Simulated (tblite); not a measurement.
**Geometry relaxation, with input and output: C₃H₁₀S₂Si₂ (part 1 of 4)**

The run: geometry relaxation of C₃H₁₀S₂Si₂. Method and program: GFN2-xTB geometry optimisation, gas phase (tblite 0.8.0).

It belongs to a series of runs on one base structure; here: O replaced by S.

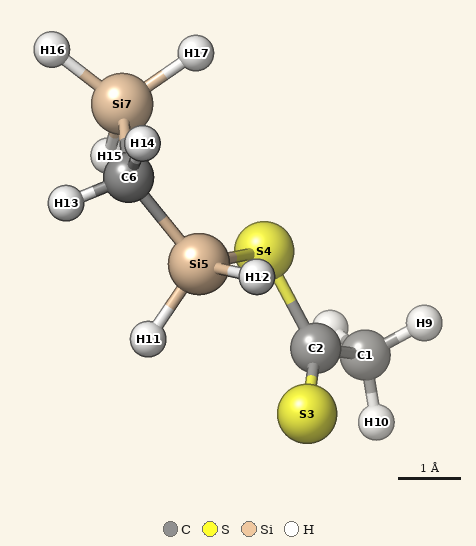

**Figure 1.** The input geometry (ball-and-stick view, seen at a tilt; atoms are numbered from 1 in the order of the input). Bond lengths as drawn: C–C 1.48 Å, C–H 1.10 to 1.13 Å, C–S 1.43 to 1.81 Å, C–Si 1.85 to 1.89 Å, H–Si 1.46 to 1.48 Å and S–Si 2.13 Å.

Input:
```
{"job": {"kind": "relax", "xc": "GFN2-xTB", "basis": "xTB"}, "charge": 0, "multiplicity": 1}
C     -3.466400     0.476500     0.726200
C     -2.353100     0.333300    -0.241200
S     -2.545200     0.010400    -1.624100
S     -0.691300     0.567300     0.427700
Si     0.633500     0.266600    -1.208600
C      2.418300     0.209700    -0.717400
Si     2.621200     0.226800     1.157900
H     -3.212400    -0.052400     1.691100
H     -3.650900     1.552700     0.891800
H     -4.370900     0.000200     0.259900
H      0.282000    -1.058200    -1.774300
H      0.400700     1.286700    -2.233800
H      2.812200    -0.774000    -1.030800
H      3.048600     0.991700    -1.175700
H      1.687800    -0.786800     1.663200
H      3.995900    -0.150600     1.480600
H      2.383000     1.561700     1.697600
```

The first line tells a small driver script what to run in tblite; the rest is the geometry in Å.

Launched with:
```bash
OMP_NUM_THREADS=1 python <driver script> task.json out
```

The program's output:
```
step      E/eV     max force
  0    -583.04482   13.627
  1    -583.73979    5.965
  2    -584.13245    3.062
  3    -584.28030    1.576
  4    -584.31583    0.435
  5    -584.33262    0.287
  6    -584.36452    0.290
  7    -584.37077    0.270
  8    -584.38642    0.235
  9    -584.39428    0.261
 10    -584.40204    0.221
 11    -584.40819    0.266
 12    -584.41506    0.244
 13    -584.42068    0.252
 14    -584.42532    0.231
 15    -584.42875    0.186
 16    -584.43146    0.102
 17    -584.43336    0.095
 18    -584.43466    0.087
 19    -584.43577    0.095
 20    -584.43675    0.062
 21    -584.43751    0.065
 22    -584.43812    0.060
 23    -584.43869    0.061
 24    -584.43935    0.065
 25    -584.44004    0.081
 26    -584.44071    0.067
 27    -584.44131    0.063
 28    -584.44184    0.060
 29    -584.44230    0.054
 30    -584.44271    0.052
 31    -584.44315    0.052
 32    -584.44363    0.057
 33    -584.44415    0.053
 34    -584.44468    0.057
 35    -584.44523    0.060
 36    -584.44577    0.065
 37    -584.44621    0.048
 38    -584.44653    0.055
 39    -584.44683    0.055
 40    -584.44724    0.057
 41    -584.44777    0.072
 42    -584.44833    0.061
 43    -584.44879    0.054
 44    -584.44920    0.060
 45    -584.44964    0.054
 46    -584.45002    0.055
 47    -584.45025    0.040
 48    -584.45039    0.030
 49    -584.45056    0.035
 50    -584.45084    0.057
 51    -584.45123    0.069
 52    -584.45162    0.054
 53    -584.45190    0.044
 54    -584.45215    0.049
 55    -584.45248    0.052
 56    -584.45289    0.071
 57    -584.45333    0.071
 58    -584.45376    0.049
 59    -584.45427    0.072
 60    -584.45502    0.086
 61    -584.45598    0.077
 62    -584.45683    0.065
 63    -584.45739    0.053
 64    -584.45782    0.072
 65    -584.45825    0.117
 66    -584.45892    0.078
 67    -584.45993    0.036
 68    -584.46025    0.038
 69    -584.46057    0.049
 70    -584.46095    0.055
 71    -584.46164    0.057
 72    -584.46234    0.067
 73    -584.46297    0.056
 74    -584.46345    0.059
 75    -584.46385    0.053
 76    -584.46409    0.070
 77    -584.46458    0.061
 78    -584.46501    0.039
 79    -584.46536    0.040
 80    -584.46564    0.038
 81    -584.46609    0.051
 82    -584.46681    0.067
 83    -584.46796    0.074
 84    -584.46738    0.176
 85    -584.46993    0.077
 86    -584.47086    0.079
 87    -584.47272    0.122
 88    -584.47387    0.114
 89    -584.47480    0.097
 90    -584.47872    0.162
 91    -584.48058    0.127
 92    -584.48341    0.106
 93    -584.48511    0.119
 94    -584.48541    0.184
 95    -584.48794    0.116
 96    -584.48939    0.081
 97    -584.49245    0.180
 98    -584.49442    0.134
 99    -584.49574    0.126
100    -584.49674    0.191
101    -584.49867    0.135
102    -584.49940    0.066
103    -584.50025    0.049
104    -584.50080    0.057
105    -584.50139    0.061
106    -584.50187    0.049
107    -584.50236    0.045
108    -584.50276    0.043
109    -584.50324    0.062
110    -584.50390    0.069
111    -584.50467    0.072
112    -584.50528    0.046
113    -584.50566    0.039
114    -584.50595    0.040
115    -584.50628    0.043
116    -584.50668    0.055
117    -584.50708    0.051
118    -584.50737    0.039
119    -584.50759    0.030
120    -584.50780    0.054
121    -584.50804    0.056
122    -584.50832    0.061
123    -584.50857    0.048
124    -584.50880    0.029
125    -584.50898    0.029
126    -584.50912    0.025
127    -584.50922    0.021
128    -584.50930    0.021
129    -584.50937    0.017
130    -584.50947    0.026
131    -584.50962    0.033
132    -584.50982    0.033
133    -584.51001    0.024
134    -584.51017    0.029
135    -584.51029    0.029
136    -584.51042    0.026
137    -584.51057    0.025
138    -584.51072    0.028
139    -584.51086    0.028
140    -584.51102    0.028
141    -584.51121    0.028
142    -584.51141    0.027
143    -584.51160    0.029
144    -584.51179    0.032
145    -584.51199    0.037
146    -584.51217    0.029
147    -584.51229    0.025
148    -584.51236    0.021
149    -584.51242    0.016
150    -584.51248    0.014
151    -584.51252    0.015
152    -584.51255    0.014
153    -584.51258    0.013
154    -584.51260    0.010
```

Trajectory as extended XYZ (Å, eV, eV/Å), 48 of the 155 frames kept, from step=0 to step=154:
```
17
Properties=species:S:1:pos:R:3:forces:R:3 step=0 energy=-583.04482
C    -3.4664    0.4765    0.7262   -0.4470  -0.5240   0.9820
C    -2.3531    0.3333   -0.2412    2.2000   2.6340  11.5650
S    -2.5452    0.0104   -1.6241   -1.8160  -2.9950 -13.1690
S    -0.6913    0.5673    0.4277   -0.3560   0.3640   1.1630
Si    0.6335    0.2666   -1.2086   -0.5140  -0.4500  -1.6170
C     2.4183    0.2097   -0.7174    1.0580  -0.2130   0.1810
Si    2.6212    0.2268    1.1579    0.2040  -0.0730   0.4660
H    -3.2124   -0.0524    1.6911   -0.3840   0.7790  -0.8590
H    -3.6509    1.5527    0.8918    0.0020  -0.5780   0.1960
H    -4.3709    0.0002    0.2599    0.7060   0.5360   0.5840
H     0.2820   -1.0582   -1.7743   -0.0380   0.2760   0.1880
H     0.4007    1.2867   -2.2338   -0.1280   0.0490   0.1680
H     2.8122   -0.7740   -1.0308   -0.0790   0.5690  -0.1300
H     3.0486    0.9917   -1.1757   -0.4760  -0.4450   0.0850
H     1.6878   -0.7868    1.6632    0.1300   0.1000   0.1440
H     3.9959   -0.1506    1.4806    0.0480  -0.0440   0.0340
H     2.3830    1.5617    1.6976   -0.1110   0.0150   0.0190
17
Properties=species:S:1:pos:R:3:forces:R:3 step=3 energy=-584.28030
C    -3.4716    0.4698    0.7501    0.5020  -0.1020  -0.4870
C    -2.3068    0.3390   -0.2046    0.0820   0.2540   1.4760
S    -2.5542   -0.0129   -1.7408   -0.0800  -0.2890  -1.5470
S    -0.7105    0.5817    0.4709   -0.1350   0.0540  -0.1180
Si    0.6241    0.2494   -1.2664   -0.0200   0.0130  -0.0320
C     2.4315    0.2034   -0.7062   -0.1480  -0.0660   0.0820
Si    2.6305    0.2247    1.1771    0.0730  -0.0080   0.1740
H    -3.2330   -0.0308    1.6871   -0.1150   0.1970   0.0290
H    -3.6588    1.5348    0.9075   -0.0110  -0.1730   0.1900
H    -4.3482    0.0163    0.2771    0.1390   0.1240   0.2040
H     0.2756   -1.0578   -1.7688   -0.2100  -0.2880  -0.0480
H     0.3915    1.2973   -2.2313   -0.2000   0.2820  -0.0860
H     2.8161   -0.7591   -1.0403    0.1310   0.1050  -0.1440
H     3.0350    0.9796   -1.1759   -0.1620  -0.0990   0.0020
H     1.6928   -0.7831    1.6716    0.0730   0.0320   0.1790
H     4.0017   -0.1536    1.4840    0.1630  -0.0610   0.0880
H     2.3773    1.5629    1.6991   -0.0830   0.0260   0.0380
17
Properties=species:S:1:pos:R:3:forces:R:3 step=7 energy=-584.37077
C    -3.4380    0.4650    0.7307   -0.1730   0.0120   0.1290
C    -2.2916    0.3308   -0.2087    0.0180   0.0240  -0.0960
S    -2.5371   -0.0152   -1.7903    0.1240   0.0310   0.0110
S    -0.7217    0.5920    0.4654    0.1740   0.0000  -0.2070
Si    0.6124    0.2431   -1.2923   -0.0980  -0.0360  -0.0390
C     2.4149    0.1935   -0.6937   -0.0740  -0.0430  -0.0290
Si    2.6433    0.2227    1.1978    0.0290  -0.0180  -0.0490
H    -3.2469   -0.0059    1.6925    0.1700  -0.0430   0.0020
H    -3.6582    1.5140    0.9307    0.1410   0.0930  -0.0500
H    -4.3307    0.0282    0.2943   -0.0480  -0.0810  -0.1040
H     0.2484   -1.0852   -1.7700   -0.1080   0.0240   0.0210
H     0.3640    1.3292   -2.2344   -0.1080  -0.0080   0.0970
H     2.8320   -0.7451   -1.0586    0.0030  -0.0010  -0.0090
H     3.0105    0.9689   -1.1738   -0.1390   0.0620   0.0670
H     1.7036   -0.7790    1.6995    0.0730   0.0130   0.1810
H     4.0221   -0.1608    1.4964    0.0330   0.0040   0.0490
H     2.3660    1.5655    1.7048   -0.0190  -0.0320   0.0250
17
Properties=species:S:1:pos:R:3:forces:R:3 step=10 energy=-584.40204
C    -3.4344    0.4631    0.7300    0.1680   0.0000  -0.1440
C    -2.2847    0.3309   -0.2267   -0.0120   0.0680   0.1270
S    -2.5032   -0.0088   -1.8132   -0.0570   0.0230   0.0550
S    -0.7029    0.5994    0.4280   -0.1340   0.0240   0.1590
Si    0.5912    0.2308   -1.3176    0.0930  -0.0470  -0.0140
C     2.3895    0.1793   -0.6911    0.0000   0.0150  -0.0080
Si    2.6550    0.2170    1.2026   -0.0630  -0.0330  -0.0200
H    -3.2225    0.0001    1.6944    0.1020  -0.0710  -0.1370
H    -3.6310    1.5180    0.9345    0.0530  -0.0050  -0.1150
H    -4.3272    0.0220    0.2882    0.0590   0.0270   0.0370
H     0.2087   -1.0992   -1.7683   -0.0530   0.0070  -0.0460
H     0.3246    1.3475   -2.2182   -0.0350  -0.0660   0.0210
H     2.8411   -0.7370   -1.0724   -0.0740  -0.0330   0.0060
H     2.9660    0.9760   -1.1591   -0.0880   0.0970   0.0390
H     1.7272   -0.7729    1.7542    0.0880   0.0140   0.1060
H     4.0396   -0.1635    1.5127   -0.0830   0.0580  -0.0410
H     2.3560    1.5588    1.7123    0.0380  -0.0780  -0.0260
17
Properties=species:S:1:pos:R:3:forces:R:3 step=13 energy=-584.42068
C    -3.4197    0.4635    0.7183   -0.0120   0.0310   0.0650
C    -2.2780    0.3411   -0.2270    0.1460  -0.0510  -0.1990
S    -2.4915   -0.0005   -1.8142   -0.0710   0.0150  -0.0360
S    -0.7033    0.6063    0.4266    0.0530   0.0150   0.1700
Si    0.5868    0.2170   -1.3291   -0.1370   0.0080   0.1390
C     2.3749    0.1731   -0.6920    0.0070   0.0110   0.0400
Si    2.6518    0.2084    1.1996   -0.0290  -0.0150   0.0380
H    -3.1874   -0.0098    1.6734    0.0010   0.0120  -0.0740
H    -3.6041    1.5228    0.9159   -0.0270  -0.0630  -0.0140
H    -4.3175    0.0202    0.2861    0.0950   0.0670   0.0370
H     0.1772   -1.1039   -1.7745   -0.0150  -0.0380  -0.0560
H     0.2965    1.3447   -2.2038    0.0050  -0.0360  -0.0510
H     2.8342   -0.7374   -1.0786   -0.0100   0.0450  -0.0310
H     2.9261    0.9969   -1.1433    0.0050  -0.0020   0.0010
H     1.7541   -0.7691    1.8051   -0.0100  -0.0740   0.0650
H     4.0365   -0.1552    1.5150   -0.0100   0.0330  -0.0780
H     2.3565    1.5435    1.7127    0.0080   0.0400  -0.0160
17
Properties=species:S:1:pos:R:3:forces:R:3 step=16 energy=-584.43146
C    -3.4020    0.4658    0.7095    0.0340  -0.0080  -0.0370
C    -2.2607    0.3427   -0.2415   -0.0290   0.0120   0.0490
S    -2.4919    0.0058   -1.8246    0.0390   0.0180  -0.0520
S    -0.7000    0.6114    0.4452    0.0460  -0.0580  -0.0700
Si    0.5695    0.2090   -1.3206   -0.0440   0.0030   0.0760
C     2.3636    0.1709   -0.6874   -0.0780   0.0120   0.0130
Si    2.6459    0.2012    1.2042   -0.0240  -0.0010   0.0280
H    -3.1662   -0.0142    1.6555    0.0350   0.0000   0.0670
H    -3.5919    1.5203    0.9054    0.0020   0.0590   0.0390
H    -4.3015    0.0268    0.2889   -0.0270  -0.0240  -0.0740
H     0.1561   -1.1107   -1.7845    0.0220   0.0580   0.0170
H     0.2795    1.3378   -2.2011    0.0190  -0.0920   0.0040
H     2.8291   -0.7308   -1.0871   -0.0070   0.0590  -0.0180
H     2.9017    1.0078   -1.1332    0.0030  -0.0430   0.0180
H     1.7699   -0.7758    1.8443   -0.0150  -0.0560   0.0130
H     4.0350   -0.1464    1.5063    0.0390   0.0090  -0.0680
H     2.3571    1.5397    1.7111   -0.0140   0.0510  -0.0060
17
Properties=species:S:1:pos:R:3:forces:R:3 step=20 energy=-584.43675
C    -3.3949    0.4669    0.7053   -0.0410   0.0110   0.0320
C    -2.2564    0.3451   -0.2452    0.0060   0.0000  -0.0290
S    -2.4845    0.0140   -1.8315    0.0340   0.0360   0.0190
S    -0.6959    0.6031    0.4467   -0.0370  -0.0240   0.0430
Si    0.5594    0.2052   -1.3079    0.0430  -0.0100  -0.0430
C     2.3495    0.1720   -0.6805    0.0400  -0.0030   0.0390
Si    2.6392    0.1982    1.2109    0.0100   0.0060   0.0150
H    -3.1522   -0.0137    1.6530   -0.0270   0.0300  -0.0260
H    -3.5847    1.5237    0.9058    0.0070  -0.0360   0.0120
H    -4.2945    0.0275    0.2790    0.0280   0.0120   0.0040
H     0.1507   -1.1053   -1.7860   -0.0020  -0.0470   0.0080
H     0.2753    1.3188   -2.2010   -0.0060   0.0080  -0.0430
H     2.8228   -0.7189   -1.0929   -0.0270  -0.0140   0.0130
H     2.8900    1.0074   -1.1246   -0.0260   0.0300   0.0260
H     1.7756   -0.7876    1.8623    0.0220   0.0040  -0.0170
H     4.0384   -0.1397    1.4880   -0.0090   0.0130  -0.0510
H     2.3551    1.5447    1.7087   -0.0160  -0.0170  -0.0020
17
Properties=species:S:1:pos:R:3:forces:R:3 step=23 energy=-584.43869
C    -3.3937    0.4682    0.7040    0.0050   0.0030  -0.0150
C    -2.2553    0.3470   -0.2467    0.0170   0.0060   0.0150
S    -2.4752    0.0231   -1.8345   -0.0030   0.0270  -0.0240
S    -0.6987    0.5952    0.4512    0.0580  -0.0170   0.0050
Si    0.5605    0.2016   -1.3089   -0.0450  -0.0040   0.0110
C     2.3464    0.1722   -0.6727   -0.0080   0.0040  -0.0310
Si    2.6376    0.1977    1.2164    0.0100   0.0030  -0.0170
H    -3.1495   -0.0097    1.6505   -0.0210  -0.0260   0.0180
H    -3.5808    1.5224    0.9088   -0.0220   0.0360  -0.0030
H    -4.2892    0.0289    0.2744   -0.0430  -0.0040   0.0040
H     0.1479   -1.1091   -1.7848    0.0130  -0.0420   0.0120
H     0.2721    1.3108   -2.2066    0.0020   0.0070  -0.0270
H     2.8169   -0.7151   -1.0937    0.0160  -0.0300   0.0300
H     2.8805    1.0111   -1.1163    0.0050   0.0390   0.0250
H     1.7819   -0.7925    1.8687    0.0120  -0.0040  -0.0020
H     4.0402   -0.1350    1.4724    0.0220   0.0070  -0.0180
H     2.3513    1.5448    1.7078   -0.0180  -0.0050   0.0190
17
Properties=species:S:1:pos:R:3:forces:R:3 step=26 energy=-584.44071
C    -3.3944    0.4705    0.7024    0.0240  -0.0020  -0.0160
C    -2.2516    0.3499   -0.2461   -0.0020   0.0090   0.0360
S    -2.4656    0.0386   -1.8384   -0.0090   0.0340   0.0240
S    -0.6936    0.5828    0.4574   -0.0080  -0.0090  -0.0240
Si    0.5563    0.1972   -1.3098   -0.0130  -0.0180  -0.0280
C     2.3429    0.1734   -0.6695   -0.0570   0.0090  -0.0350
Si    2.6379    0.1981    1.2185   -0.0040  -0.0030  -0.0340
H    -3.1527   -0.0092    1.6497   -0.0220  -0.0190  -0.0130
H    -3.5812    1.5253    0.9111   -0.0180  -0.0060  -0.0280
H    -4.2903    0.0304    0.2707   -0.0010   0.0260   0.0140
H     0.1493   -1.1205   -1.7804    0.0260   0.0110   0.0270
H     0.2707    1.3028   -2.2180    0.0090  -0.0380   0.0290
H     2.8131   -0.7163   -1.0884    0.0340   0.0420   0.0120
H     2.8727    1.0213   -1.1033    0.0090  -0.0330  -0.0080
H     1.7903   -0.7980    1.8720    0.0170  -0.0040   0.0070
H     4.0455   -0.1285    1.4517    0.0240   0.0110   0.0110
H     2.3437    1.5435    1.7104   -0.0090  -0.0120   0.0270
17
Properties=species:S:1:pos:R:3:forces:R:3 step=29 energy=-584.44230
C    -3.3939    0.4722    0.7007   -0.0280   0.0040   0.0310
C    -2.2486    0.3531   -0.2423   -0.0060  -0.0010  -0.0200
S    -2.4601    0.0552   -1.8380   -0.0120   0.0240   0.0100
S    -0.6897    0.5727    0.4595   -0.0170   0.0070   0.0140
Si    0.5511    0.1915   -1.3135    0.0180  -0.0140   0.0060
C     2.3346    0.1754   -0.6711    0.0310   0.0000   0.0330
Si    2.6381    0.1981    1.2155    0.0050   0.0000   0.0120
H    -3.1583   -0.0117    1.6475   -0.0100   0.0030  -0.0040
H    -3.5838    1.5270    0.9088    0.0020  -0.0140  -0.0120
H    -4.2916    0.0350    0.2693    0.0180   0.0170  -0.0160
H     0.1535   -1.1295   -1.7736   -0.0010  -0.0370   0.0020
H     0.2704    1.2930   -2.2234   -0.0100   0.0040   0.0010
H     2.8149   -0.7120   -1.0828    0.0140   0.0370  -0.0260
H     2.8680    1.0254   -1.0955   -0.0090  -0.0220  -0.0490
H     1.7996   -0.8024    1.8751    0.0260  -0.0030  -0.0020
H     4.0518   -0.1217    1.4378   -0.0240   0.0230   0.0060
H     2.3369    1.5400    1.7163    0.0020  -0.0290   0.0150
```

Cost: the GFN2-xTB geometry optimisation behind this (17 atoms in its input) took 1.3 s on one thread of Arm Neoverse V2, with a peak memory of 0.18 GiB. The host was shared with other jobs.
